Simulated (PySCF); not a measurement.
## A study: BI3, SMILES `IB(I)I`

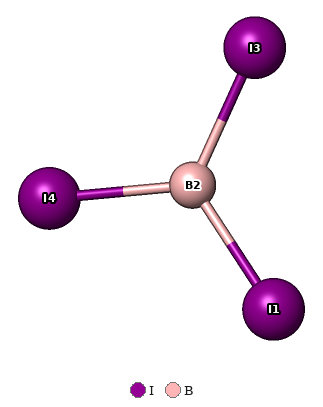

The molecule, with its atoms numbered as below. No frequency check shows the geometry to be a minimum.

Cartesian coordinates (Å):

```
I1       1.9097    0.8926    0.0000
B2      -0.0001    0.0000    0.0000
I3      -1.7279    1.2075    0.0000
I4      -0.1818   -2.1001    0.0000
```

## 1. Bonding charge

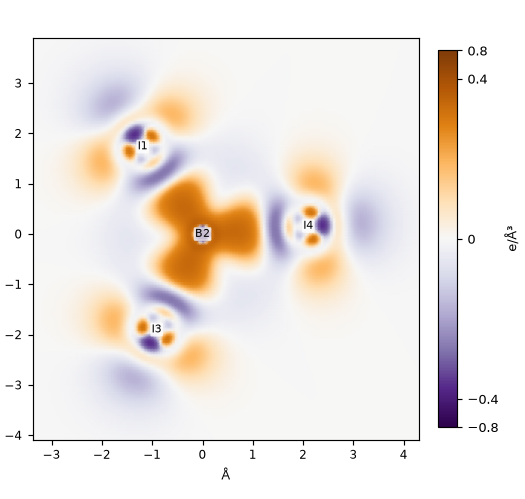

Deformation density (molecule less spherical, spin-averaged free atoms) in the molecular plane; colour scale in e/Å³, logarithmic beyond ±0.1; orange: gain, purple: loss.

Level of theory: B3LYP/def2-SVPD (PySCF), at a geometry from GFN2-xTB. Core potentials replace the inner electrons of I; spin–orbit coupling isn't included.

How much density has each bond in this plane gained at its critical point, relative to the free atoms?

Answer. B2–I3, B2–I4 and I1–B2: +0.19 e/Å³ at the bond critical point (bond length 2.11 Å). In all, 0.9 electrons gather in the regions of gain relative to the promolecule.

Where do the Hirshfeld charges lie?

Answer. The highest Hirshfeld charge is on B2 (+0.02 e), the lowest on I1, I3 and I4 (−0.01 e).

## 2. Bond critical points

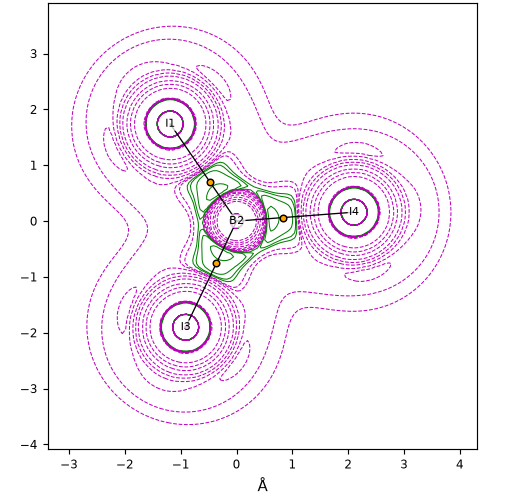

Negative Laplacian of the density (−∇²ρ) in the molecular plane (solid green lines positive, dashed magenta lines negative, contours at ±0.02 to ±8 a.u.), with bond paths and bond critical points (dots).

At which bond critical points in this plane is charge locally concentrated, and at which depleted?

Answer. Concentrated (∇²ρ < 0): B2–I3, B2–I4 and I1–B2 (−0.15 a.u.). At none is it depleted.

Where along B2–I3 does the critical point lie?

Answer. 0.84 Å from B2 and 1.27 Å from I3.

## 3. Local ionisation energy

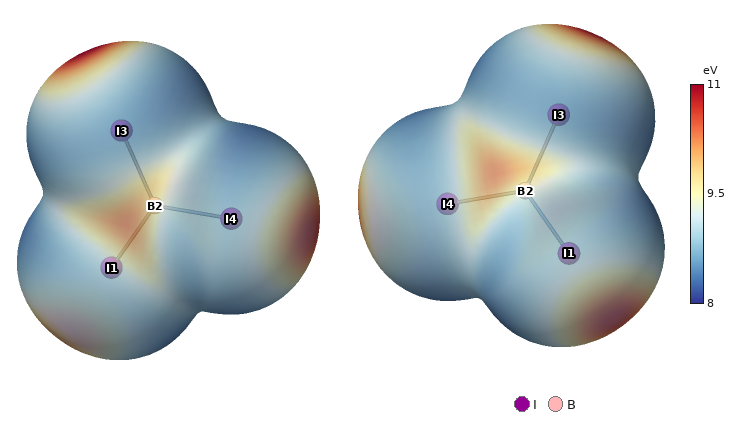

Average local ionisation energy on the surface of electron density 0.001 a.u. (back view left, front view right).

Locate the minima of the map.

Answer. The lowest value is 8.3 eV, 2.5 Å from I3, and at like points elsewhere. For comparison, the highest occupied orbital lies at −7.1 eV.

What volume does the surface enclose, and what is the dipole moment?

Answer. About 168 Å³; the dipole moment is 0.0 D.

## 4. In an electric field

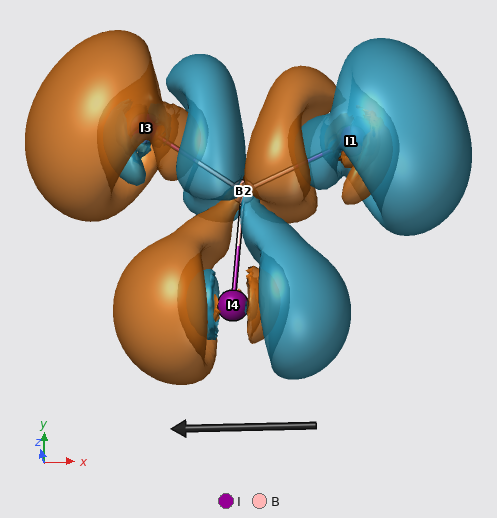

Change of the electron density in a uniform field of 0.21 V/Å along −x (arrow), surfaces at ±0.001 e/Å³ (light blue: gain, orange: loss).

Computed with PySCF, B3LYP/def2-SVPD, geometry: GFN2-xTB. Core potentials replace the inner electrons of I; spin–orbit coupling isn't included.

The field was applied in both directions; the picture shows the one opposite to the script's first.

How large is the response?

Answer. The induced dipole is 1.43 D (along the field); α along this axis, from the fields in both directions, is 141 bohr³ (20.9 Å³).

## 5. Removing or adding an electron

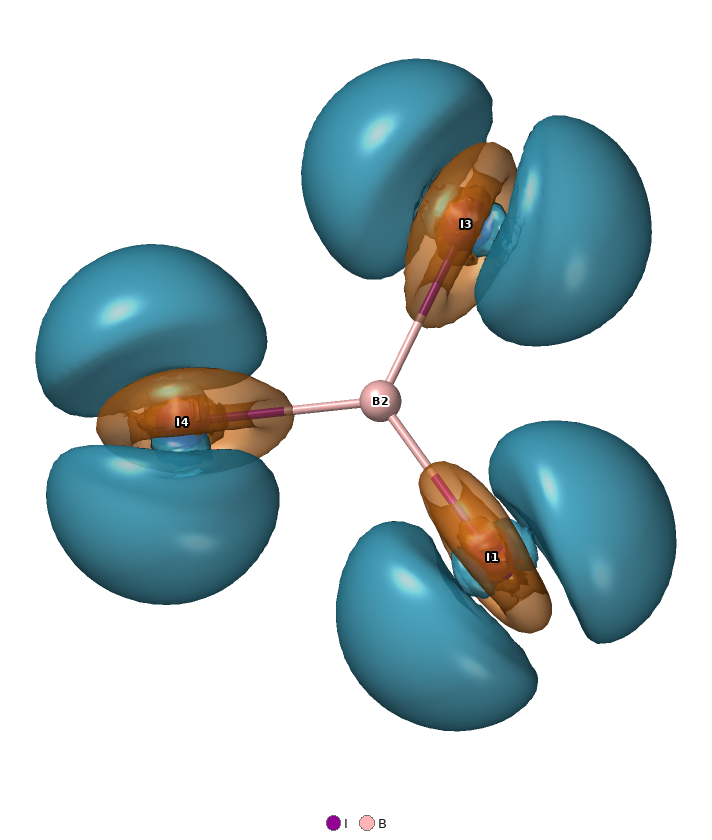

Fukui function f⁻ = ρ(N) − ρ(N−1) at fixed geometry, surfaces at ±0.008 e/Å³ (light blue positive, orange negative).

On which atoms does the density change most on removal of an electron?

Answer. f⁻ (Hirshfeld-condensed) is largest on I1, I3 and I4 (0.33 each); the vertical ionisation energy is 9.05 eV. Condensed values hint at sites of electrophilic attack but needn't mark the atom that reacts. Orbital relaxation makes it negative in places (0.10 e in all).

```csv
atom,f⁻,charge
I1,+0.33,−0.01
B2,+0.02,+0.02
I3,+0.33,−0.01
I4,+0.33,−0.01
```

The PySCF runs shown took 8.6 s, 19 s and 110 s on 1 thread of Intel(R) Xeon(R) 6975P-C (Granite Rapids) (shared host).
